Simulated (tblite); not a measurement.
Geometry relaxation, with input and output: C2H11NSi3 (part 1 of 2)

C2H11NSi3, SMILES [SiH3]C[C]N([SiH3])[SiH3], computed with GFN2-xTB geometry optimisation, gas phase (tblite 0.8.0).

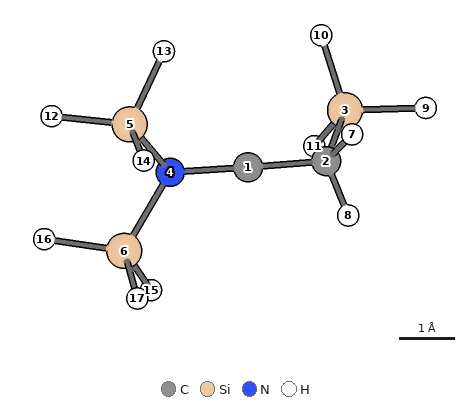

**Figure 1.** The starting structure (ball-and-stick view, seen at a tilt; atoms are numbered from 1 in the order of the input). Bond lengths as drawn: C–C 1.48 Å, C–H 1.09 Å, C–N 1.47 Å, C–Si 1.87 Å, H–Si 1.45 to 1.51 Å and N–Si 1.69 to 1.72 Å.

Input
```
{"job": {"kind": "relax", "xc": "GFN2-xTB", "basis": "xTB"}, "charge": 0, "multiplicity": 1}
C      0.303193    -0.306238     0.090160
C      1.602311    -0.993708     0.262541
Si     2.912025    -0.400546    -0.936624
N     -0.980961     0.396349    -0.075911
Si    -1.568704     1.553134     1.051345
Si    -2.331803    -0.366040    -0.746705
H      1.930952    -0.832080     1.286425
H      1.437939    -2.058885     0.127903
H      4.172618    -1.171440    -0.656444
H      3.248028     1.003306    -0.751829
H      2.541720    -0.656990    -2.318122
H     -2.538851     2.460945     0.417673
H     -0.394210     2.345803     1.514604
H     -2.163417     0.858361     2.218968
H     -1.879027    -1.250830    -1.875164
H     -3.314559     0.615262    -1.329362
H     -3.004374    -1.230357     0.265222
```

The first line tells a small driver script what to run in tblite; the rest is the geometry in Å.

Launched with:
```bash
OMP_NUM_THREADS=1 python <driver script> task.json out
```

Output
```
step      E/eV     max force
  0    -485.85330    5.528
  1    -486.53973    2.343
  2    -486.71705    1.368
  3    -486.75971    0.622
  4    -486.80569    1.076
  5    -486.94612    2.016
  6    -487.09311    2.736
  7    -487.19296    2.330
  8    -487.36845    1.979
  9    -487.71194    1.594
 10    -487.82287    1.236
 11    -487.94567    1.186
 12    -488.02102    0.901
 13    -488.09275    0.750
 14    -488.14865    1.017
 15    -488.22362    0.842
 16    -488.28364    0.611
 17    -488.32741    0.500
 18    -488.35858    0.549
 19    -488.39196    0.457
 20    -488.43073    0.481
 21    -488.47279    0.480
 22    -488.52072    0.552
 23    -488.56699    0.546
 24    -488.60293    0.460
 25    -488.62862    0.386
 26    -488.65218    0.439
 27    -488.67879    0.456
 28    -488.70746    0.362
 29    -488.72768    0.315
 30    -488.74368    0.342
 31    -488.75983    0.354
 32    -488.78205    0.383
 33    -488.80887    0.458
 34    -488.83701    0.363
 35    -488.85842    0.332
 36    -488.87077    0.221
 37    -488.87941    0.279
 38    -488.88775    0.234
 39    -488.89498    0.225
 40    -488.90083    0.205
 41    -488.90645    0.168
 42    -488.91341    0.230
 43    -488.92073    0.219
 44    -488.92659    0.169
 45    -488.93080    0.123
 46    -488.93459    0.165
 47    -488.93846    0.175
 48    -488.94216    0.166
 49    -488.94537    0.123
 50    -488.94830    0.142
 51    -488.95138    0.148
 52    -488.95458    0.129
 53    -488.95736    0.144
 54    -488.95935    0.087
 55    -488.96123    0.122
 56    -488.96360    0.140
 57    -488.96636    0.142
 58    -488.96870    0.142
 59    -488.97029    0.090
 60    -488.97153    0.089
 61    -488.97295    0.120
 62    -488.97479    0.158
 63    -488.97649    0.131
 64    -488.97760    0.074
 65    -488.97832    0.072
 66    -488.97906    0.086
 67    -488.97998    0.098
 68    -488.98074    0.065
 69    -488.98114    0.041
 70    -488.98135    0.037
 71    -488.98160    0.059
 72    -488.98204    0.070
 73    -488.98259    0.065
 74    -488.98303    0.044
 75    -488.98329    0.035
 76    -488.98354    0.047
 77    -488.98399    0.061
 78    -488.98474    0.078
 79    -488.98558    0.071
 80    -488.98613    0.051
 81    -488.98642    0.038
 82    -488.98666    0.037
 83    -488.98706    0.054
 84    -488.98757    0.056
 85    -488.98797    0.039
 86    -488.98817    0.026
 87    -488.98828    0.024
 88    -488.98842    0.036
 89    -488.98864    0.049
 90    -488.98890    0.051
 91    -488.98915    0.038
 92    -488.98938    0.032
 93    -488.98964    0.041
 94    -488.99000    0.061
 95    -488.99049    0.079
 96    -488.99104    0.071
 97    -488.99161    0.053
 98    -488.99237    0.084
 99    -488.99351    0.116
100    -488.99487    0.122
101    -488.99598    0.097
102    -488.99656    0.068
103    -488.99621    0.113
104    -488.99705    0.047
105    -488.99720    0.035
106    -488.99760    0.033
107    -488.99771    0.035
108    -488.99792    0.032
109    -488.99806    0.026
110    -488.99822    0.022
111    -488.99833    0.024
112    -488.99845    0.025
113    -488.99857    0.022
114    -488.99869    0.024
115    -488.99880    0.025
116    -488.99891    0.027
117    -488.99900    0.023
118    -488.99909    0.021
119    -488.99917    0.026
120    -488.99925    0.026
121    -488.99934    0.028
122    -488.99943    0.020
123    -488.99955    0.030
124    -488.99968    0.039
125    -488.99986    0.053
126    -489.00011    0.060
127    -489.00051    0.059
128    -489.00105    0.043
129    -489.00150    0.032
130    -489.00177    0.033
131    -489.00201    0.034
132    -489.00230    0.051
133    -489.00266    0.039
134    -489.00294    0.032
135    -489.00314    0.039
136    -489.00328    0.037
137    -489.00346    0.032
138    -489.00362    0.028
139    -489.00374    0.025
140    -489.00382    0.029
141    -489.00391    0.028
142    -489.00400    0.022
143    -489.00408    0.019
144    -489.00414    0.022
145    -489.00422    0.025
146    -489.00433    0.031
147    -489.00448    0.032
148    -489.00462    0.025
149    -489.00473    0.026
150    -489.00483    0.023
151    -489.00492    0.029
152    -489.00502    0.023
153    -489.00509    0.020
154    -489.00516    0.020
155    -489.00521    0.021
156    -489.00527    0.024
157    -489.00531    0.017
158    -489.00535    0.015
159    -489.00541    0.016
160    -489.00549    0.023
161    -489.00557    0.027
162    -489.00564    0.021
163    -489.00570    0.017
164    -489.00577    0.018
165    -489.00589    0.035
166    -489.00608    0.054
167    -489.00632    0.060
168    -489.00657    0.055
169    -489.00677    0.040
170    -489.00688    0.042
171    -489.00704    0.035
172    -489.00718    0.028
173    -489.00746    0.030
174    -489.00759    0.034
175    -489.00788    0.037
176    -489.00813    0.047
177    -489.00848    0.062
178    -489.00888    0.063
179    -489.00923    0.069
180    -489.00921    0.070
181    -489.00978    0.047
182    -489.00991    0.022
183    -489.01001    0.024
184    -489.01009    0.020
185    -489.01017    0.020
186    -489.01024    0.014
187    -489.01028    0.012
188    -489.01032    0.014
189    -489.01035    0.017
190    -489.01038    0.012
191    -489.01039    0.007
```

Trajectory as extended XYZ (Å, eV, eV/Å), 25 frames, from step=0 to step=191
```
17
Properties=species:S:1:pos:R:3:forces:R:3 step=0 energy=-485.85330
C     0.3032   -0.3062    0.0902   -2.5840   1.4500  -0.6610
C     1.6023   -0.9937    0.2625   -2.9990   1.0390   0.4220
Si    2.9120   -0.4005   -0.9366    1.0830  -0.1150  -0.2810
N    -0.9810    0.3963   -0.0759    5.1800  -1.8210   0.6440
Si   -1.5687    1.5531    1.0513    0.6050   1.5120   1.5490
Si   -2.3318   -0.3660   -0.7467   -1.6670  -1.9310  -1.9970
H     1.9310   -0.8321    1.2864    0.5010   0.0250   0.2860
H     1.4379   -2.0589    0.1279    0.2370  -0.4480  -0.1800
H     4.1726   -1.1714   -0.6564   -0.5190   0.2000  -0.0250
H     3.2480    1.0033   -0.7518   -0.1010   0.1860   0.0540
H     2.5417   -0.6570   -2.3181   -0.1550  -0.0200  -0.1550
H    -2.5389    2.4609    0.4177    0.1340  -0.2540   0.0580
H    -0.3942    2.3458    1.5146   -0.3390  -0.3200  -0.1790
H    -2.1634    0.8584    2.2190    0.0410   0.1360  -0.2700
H    -1.8790   -1.2508   -1.8752   -0.0690   0.4160   0.5510
H    -3.3146    0.6153   -1.3294    0.5170  -0.3690   0.4090
H    -3.0044   -1.2304    0.2652    0.1340   0.3130  -0.2250
17
Properties=species:S:1:pos:R:3:forces:R:3 step=8 energy=-487.36845
C     0.1020   -0.4465   -0.1481   -1.1450  -1.1590  -1.1240
C     1.4039   -0.8577    0.3051    0.1640   0.1980  -0.2930
Si    2.8039   -0.3945   -0.8887    0.6900   0.4690  -0.6710
N    -0.9938    0.2481    0.1426    1.1710   0.8100  -0.2520
Si   -1.4069    1.6612    1.1819    0.2170  -0.4990  -0.0470
Si   -2.2690   -0.5151   -0.8876    0.7080   0.1190   0.4960
H     1.9291   -0.7242    1.2571   -0.5810   0.3540   0.7800
H     1.4225   -1.9261    0.0589   -0.1050  -0.3080   0.4430
H     4.0253   -1.1857   -0.5929   -0.3350   0.0810   0.0940
H     3.1890    1.0180   -0.7435   -0.0980  -0.0360   0.0350
H     2.4993   -0.6441   -2.2999   -0.1330   0.0090   0.0760
H    -2.4422    2.3594    0.4196    0.2860   0.2410  -0.0740
H    -0.2251    2.4525    1.6013   -0.4050  -0.3510  -0.1880
H    -2.1359    0.8761    2.1520   -0.0540   0.1190   0.6910
H    -1.7835   -1.3642   -1.9931   -0.1140   0.4400   0.3960
H    -3.1902    0.5663   -1.2405   -0.0120   0.0350  -0.3200
H    -2.9555   -1.1574    0.2206   -0.2530  -0.5220  -0.0420
17
Properties=species:S:1:pos:R:3:forces:R:3 step=16 energy=-488.28364
C    -0.0263   -0.6691   -0.3356   -0.3050   0.2420   0.4720
C     1.3027   -0.8852    0.2219    0.3720   0.0610   0.1230
Si    2.7432   -0.3233   -0.9215    0.3470  -0.1160  -0.0110
N    -0.8763    0.2711    0.0783    0.4070   0.1620   0.0870
Si   -1.2843    1.5613    1.2001    0.1430   0.1420   0.0680
Si   -2.1388   -0.5387   -0.8309   -0.2200  -0.4050  -0.3410
H     1.4839   -0.4555    1.2171   -0.1020   0.0070   0.0220
H     1.4759   -1.9697    0.2446   -0.1810   0.1270   0.2000
H     3.9075   -1.1694   -0.5354   -0.2550   0.2300  -0.0560
H     3.1408    1.0818   -0.7390   -0.1910  -0.1130   0.0020
H     2.4339   -0.6180   -2.3200   -0.0600   0.0730   0.0260
H    -2.2347    2.3711    0.4264    0.1670   0.0010   0.0120
H    -0.1756    2.4241    1.6409   -0.0210  -0.3350  -0.0830
H    -2.0430    0.9425    2.3018    0.3020   0.0080  -0.0840
H    -1.7723   -1.2786   -2.0046   -0.0680  -0.1370  -0.4590
H    -3.0608    0.5016   -1.2542   -0.3400   0.3620  -0.1220
H    -2.9029   -1.2799    0.1546    0.0060  -0.3080   0.1430
17
Properties=species:S:1:pos:R:3:forces:R:3 step=24 energy=-488.60293
C    -0.1915   -0.7601   -0.2316   -0.0670   0.2490  -0.2880
C     1.1860   -0.8349    0.2594    0.2450  -0.0530   0.1300
Si    2.6370   -0.3031   -0.9087    0.0410  -0.0990   0.1080
N    -0.9424    0.2640    0.0667    0.0070   0.0980   0.2550
Si   -1.1117    1.5691    1.2070    0.0460   0.1110   0.0630
Si   -2.0883   -0.6671   -0.9685   -0.0530  -0.1380  -0.0880
H     1.2361   -0.2381    1.1764    0.2510   0.1070   0.0540
H     1.4061   -1.8683    0.5143    0.0070  -0.2230   0.0260
H     3.8137   -1.1198   -0.4837   -0.3550   0.2530  -0.1460
H     2.9746    1.1220   -0.7296   -0.1330  -0.1760   0.0080
H     2.3373   -0.5534   -2.3269   -0.0280  -0.0160   0.2070
H    -1.9948    2.4181    0.4160    0.0360   0.1800   0.1160
H     0.0765    2.3006    1.6878   -0.0410  -0.2070  -0.2330
H    -1.7707    0.9512    2.3674    0.0700   0.0410  -0.0840
H    -1.8297   -1.2744   -2.2932    0.0460   0.1880   0.2240
H    -3.0318    0.4546   -1.2603   -0.0990  -0.1920  -0.1180
H    -2.7336   -1.4942    0.0522    0.0250  -0.1230  -0.2340
17
Properties=species:S:1:pos:R:3:forces:R:3 step=32 energy=-488.78205
C    -0.1962   -0.7053   -0.2287   -0.2250  -0.0430   0.1440
C     1.1390   -0.8333    0.3519    0.2050   0.1670  -0.2760
Si    2.5155   -0.3045   -0.8757    0.3610  -0.0760  -0.0370
N    -0.9776    0.2904    0.0827   -0.2430   0.0980  -0.1420
Si   -1.0536    1.6108    1.2163    0.1670  -0.0170  -0.0300
Si   -2.0436   -0.7108   -1.0090   -0.1410  -0.1600  -0.2030
H     1.2549   -0.1512    1.1965   -0.0600  -0.1020   0.2880
H     1.3217   -1.8594    0.6566    0.0120  -0.0880  -0.0050
H     3.7325   -1.0511   -0.4959   -0.1580   0.0700  -0.0360
H     2.8062    1.1235   -0.7014   -0.1030  -0.0120   0.0010
H     2.2289   -0.5606   -2.2841   -0.1300  -0.0540   0.0350
H    -1.8652    2.5976    0.5012    0.0620  -0.0600   0.1640
H     0.2707    2.1489    1.5620   -0.0510   0.0050  -0.0980
H    -1.6281    0.9850    2.4107   -0.0720   0.1360  -0.0240
H    -1.7851   -1.1774   -2.3862    0.2750   0.0640   0.1710
H    -3.1105    0.2962   -1.3159   -0.0120  -0.0700   0.1690
H    -2.6367   -1.7326   -0.1362    0.1110   0.1400  -0.1190
17
Properties=species:S:1:pos:R:3:forces:R:3 step=40 energy=-488.90083
C    -0.2477   -0.6724   -0.1835    0.0140  -0.0960   0.0440
C     1.0865   -0.8099    0.4006    0.0910  -0.0160  -0.0070
Si    2.4416   -0.2951   -0.8600    0.0240  -0.0300   0.0410
N    -1.0471    0.3285    0.0630    0.0230  -0.0360   0.0230
Si   -0.9666    1.6369    1.2083   -0.0480   0.0450  -0.0220
Si   -2.0085   -0.7617   -1.0655    0.0100  -0.0960  -0.0920
H     1.2199   -0.1704    1.2801   -0.0690  -0.0830   0.0500
H     1.2613   -1.8457    0.6879   -0.0190  -0.0550  -0.0780
H     3.6782   -1.0135   -0.5045   -0.1200   0.0930  -0.0250
H     2.6302    1.1497   -0.6934    0.0320  -0.0170  -0.0700
H     2.0602   -0.6137   -2.2341   -0.0160  -0.0090   0.0320
H    -1.7334    2.7397    0.6665   -0.1130   0.0970  -0.1410
H     0.4219    2.0408    1.3916    0.1260   0.0860   0.0510
H    -1.5507    1.1115    2.4353   -0.0010  -0.0280   0.1260
H    -1.5386   -1.0530   -2.4252    0.0350   0.1320   0.0110
H    -3.2027    0.1051   -1.2917    0.0000   0.0120   0.0040
H    -2.5313   -1.9105   -0.3307    0.0300   0.0010   0.0540
17
Properties=species:S:1:pos:R:3:forces:R:3 step=48 energy=-488.94216
C    -0.2559   -0.6861   -0.1421    0.0140   0.0350   0.0270
C     1.0865   -0.8504    0.4150    0.0580  -0.0190   0.0540
Si    2.4185   -0.2815   -0.8532    0.0010  -0.0700   0.0590
N    -1.0500    0.3205    0.0985    0.0540   0.0260   0.0460
Si   -0.9865    1.6791    1.1953    0.0230  -0.1080  -0.0610
Si   -1.9872   -0.7693   -1.0593    0.0470  -0.0570  -0.0910
H     1.2209   -0.2899    1.3492   -0.0090  -0.0420  -0.0940
H     1.2665   -1.9109    0.6061   -0.0120   0.0440  -0.0170
H     3.6672   -0.9801   -0.5129   -0.0700   0.0490   0.0080
H     2.6401    1.1630   -0.7536   -0.0670  -0.0070   0.0130
H     2.0153   -0.6463   -2.2083   -0.0250   0.0020  -0.0070
H    -1.7849    2.7540    0.6134    0.0420  -0.0940  -0.0230
H     0.4112    2.0812    1.3763   -0.0120   0.0750  -0.0180
H    -1.5324    1.1615    2.4500   -0.0190   0.0540   0.0340
H    -1.4435   -0.9142   -2.4236   -0.0770   0.0500   0.1380
H    -3.2100    0.0625   -1.2859    0.0080   0.0150   0.0150
H    -2.5027   -1.9270   -0.3202    0.0450   0.0450  -0.0850
17
Properties=species:S:1:pos:R:3:forces:R:3 step=56 energy=-488.96360
C    -0.2565   -0.6978   -0.1109   -0.0500   0.0140  -0.0310
C     1.0760   -0.8853    0.4467    0.0030  -0.0420   0.0480
Si    2.3580   -0.2801   -0.8449    0.0450  -0.0590   0.0520
N    -1.0440    0.3108    0.1307   -0.0120   0.0230   0.0670
Si   -0.9474    1.6872    1.1981   -0.0340  -0.0390  -0.0770
Si   -1.9522   -0.7758   -1.0695    0.0570  -0.0070  -0.0720
H     1.2248   -0.3502    1.3895   -0.0150   0.0270  -0.0150
H     1.2436   -1.9498    0.6049    0.0720  -0.0450   0.0100
H     3.6240   -0.9292   -0.4949    0.0320   0.0030  -0.0170
H     2.5259    1.1684   -0.7688   -0.0490   0.0750   0.0260
H     1.9293   -0.6689   -2.1817   -0.0020  -0.0330  -0.0680
H    -1.7455    2.7273    0.5657   -0.0470   0.0050  -0.0250
H     0.4433    2.1258    1.3223    0.0470   0.0100   0.0160
H    -1.4789    1.2531    2.4900    0.0110   0.0060   0.0000
H    -1.3901   -0.7611   -2.4251    0.0260  -0.0200   0.0270
H    -3.2106   -0.0023   -1.2729   -0.0670   0.0930   0.0810
H    -2.4268   -2.0062   -0.4344   -0.0190  -0.0100  -0.0240
17
Properties=species:S:1:pos:R:3:forces:R:3 step=64 energy=-488.97760
C    -0.2479   -0.7290   -0.0970    0.0040  -0.0280   0.0250
C     1.0884   -0.9291    0.4523   -0.0030   0.0150   0.0530
Si    2.3520   -0.2888   -0.8413   -0.0040  -0.0150   0.0210
N    -1.0239    0.2861    0.1596   -0.0010  -0.0120   0.0030
Si   -0.9520    1.6956    1.1825    0.0320  -0.0450  -0.0490
Si   -1.9459   -0.7489   -1.0660   -0.0230  -0.0150   0.0330
H     1.2363   -0.3952    1.3945    0.0070   0.0530   0.0440
H     1.2798   -1.9905    0.6090   -0.0270  -0.0120  -0.0430
H     3.6418   -0.8985   -0.5017    0.0020   0.0410  -0.0150
H     2.4350    1.1696   -0.7549    0.0030   0.0050   0.0020
H     1.9274   -0.6947   -2.1773    0.0250  -0.0170  -0.0320
H    -1.7842    2.6781    0.4977    0.0020  -0.0040   0.0240
H     0.4287    2.1723    1.3089    0.0080  -0.0030  -0.0290
H    -1.4636    1.3062    2.4965   -0.0210  -0.0120  -0.0120
H    -1.3678   -0.7006   -2.4096   -0.0160   0.0290  -0.0230
H    -3.2076    0.0485   -1.2010    0.0400   0.0120   0.0030
H    -2.4237   -2.0151   -0.5075   -0.0290   0.0090  -0.0050
17
Properties=species:S:1:pos:R:3:forces:R:3 step=72 energy=-488.98204
C    -0.2448   -0.7510   -0.0835   -0.0140   0.0030  -0.0160
C     1.0928   -0.9398    0.4662    0.0000   0.0020   0.0060
Si    2.3434   -0.2901   -0.8390    0.0210  -0.0070   0.0340
N    -1.0190    0.2678    0.1658    0.0010   0.0030   0.0220
Si   -0.9477    1.6898    1.1695    0.0390  -0.0210  -0.0320
Si   -1.9463   -0.7452   -1.0606   -0.0560   0.0030   0.0430
H     1.2379   -0.4027    1.4092    0.0150   0.0000  -0.0150
H     1.2870   -2.0021    0.6133    0.0130  -0.0010   0.0090
H     3.6521   -0.8643   -0.5100   -0.0100   0.0190   0.0140
H     2.4040    1.1693   -0.7516   -0.0110   0.0120  -0.0130
H     1.9416   -0.7125   -2.1778   -0.0060  -0.0060  -0.0030
H    -1.7918    2.6643    0.4907   -0.0040   0.0070  -0.0130
H     0.4313    2.1756    1.2792    0.0000  -0.0140  -0.0200
H    -1.4624    1.3154    2.4845   -0.0080  -0.0290   0.0320
H    -1.3676   -0.6618   -2.4007    0.0120   0.0030  -0.0300
H    -3.1962    0.0726   -1.1778    0.0050  -0.0090  -0.0130
H    -2.4413   -2.0191   -0.5328    0.0030   0.0360  -0.0040
```
